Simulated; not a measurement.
## Run report: SiC8, single-point calculation (part 1 of 3)

System: SiC8 (slab, 9 atoms in the cell).
Method: DFT, PBE, dispersion d3bj, plane waves, PAW, PAW set soft_1, spin-polarised.

Some settings of this run were made unusual or wrong on purpose. Figures and captions count atoms from 1; the log counts them from 0 in places.

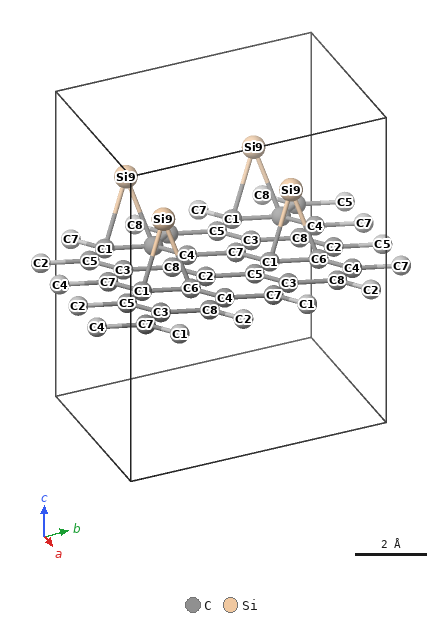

**Figure 1.** The structure (ball-and-stick view of the 2 × 2 repeat of the cell, with the vacuum cut short, seen slightly off an axis; neighbours outside the cell are drawn fainter; atoms are numbered from 1 in the order of the input).

Input:
```yaml
crystal:
  lattice:
    - [4.9314011751, 0.0, 0.0]
    - [-2.4657005876, 4.2707186939, 0.0]
    - [0.0, 0.0, 15.5]
  atoms:
    - { symbol: C, position: [0.1666666667, 0.3333333333, 0.2580645161] }
    - { symbol: C, position: [0.1666666667, 0.8333333333, 0.2580645161] }
    - { symbol: C, position: [0.6666666666, 0.3333333333, 0.2580645161] }
    - { symbol: C, position: [0.6666666666, 0.8333333333, 0.2580645161] }
    - { symbol: C, position: [0.3333333334, 0.1666666667, 0.2580645161] }
    - { symbol: C, position: [0.3333333334, 0.6666666667, 0.2580645161] }
    - { symbol: C, position: [0.8333333334, 0.1666666667, 0.2580645161] }
    - { symbol: C, position: [0.8333333333, 0.6666666667, 0.2580645161] }
    - { symbol: Si, position: [0.1666666667, 0.5, 0.3852971696], spin: 2.0 }
basis:
  ecutwfc: 420
kpoints:
  mp_grid: { grid: [6, 6, 1] }
hamiltonian:
  xc: pbe
  pseudopotentials: { kind: paw, paw: { folder: soft_1 } }
  dispersion: d3bj
scf:
  occupations: { method: gaussian, width: 0.1 }
  convergence: { dr2_threshold: 1.0e-20 }
  max_iter: 50
output:
  forces: true
  eigenvalues: true
magnetization:
  spin_polarized: true
efield:
  axis: 3
  dipole_correction: true
  ramp_width: 0.04
```

Launch command:
```bash
dft run input.yaml --threads 1 --pin off --max-ram 3072MiB --backend cpu --events-out ev --progress --plain --runs-dir out
```

Log:
```
Engine: dft, aarch64-unknown-linux-gnu
Pseudopotentials: kind: paw
Pseudopotential: C, paw, valence charge 4, recommended cutoff 420 eV (normal), [file]
Pseudopotential: Si, paw, valence charge 4, recommended cutoff 420 eV (normal), [file]
Functional definition: PBE
  parameter kappa = 0.804
  parameter beta = 0.06672455060314922
  exchange = pbe_x(kappa = kappa, mu = beta*pi^2/3)
  correlation = pbe_c(beta = beta)
Crystal: 9 atoms, lattice volume = 326.440 Å³
Basis set: ecut = 420 eV, 6429 PW (Γ), exchange–correlation on 72×72×216 points (8 copies of the dense FFT grid, shifted against one another)
Bands: 28, of which v1, the nominal top of the filled ones, is band 18 counted from 1 (17 counted from 0)
Symmetry: 2 space group operations
k-points: 13 of 36 (time reversal used)
Non-local potential: C, projectors of the file, l = 0: 2, l = 1: 2, l = 2: 1
Non-local potential: Si, projectors of the file, l = 0: 2, l = 1: 2, l = 2: 1
PAW form: soft (Blöchl's): semilocal exchange-correlation on the pseudo side does not see the compensation charge
PAW one-centre angular grid: C, 110 points (default); XC on 64 Gauss nodes
PAW one-centre angular grid: Si, 110 points (default); XC on 64 Gauss nodes
Initial density: superposition of atomic densities (neutral atoms: chi_scale 0, normalization atom)
Starting moments: Σ|m| = 2 μB on 1 of 9 sites
Initial wavefunctions: pseudopotential atomic-orbital guess
Functional: x = pbe(κ = 0.804, μ = 0.2195149727645171), c = pbe(β = 0.06672455060314922)
```

The run behind this (9 atoms in its input) took 96 s (wall time) on one thread of Arm Neoverse N1, with a peak memory of 0.53 GiB. The host was shared, so the time is rough. The program was a development build.
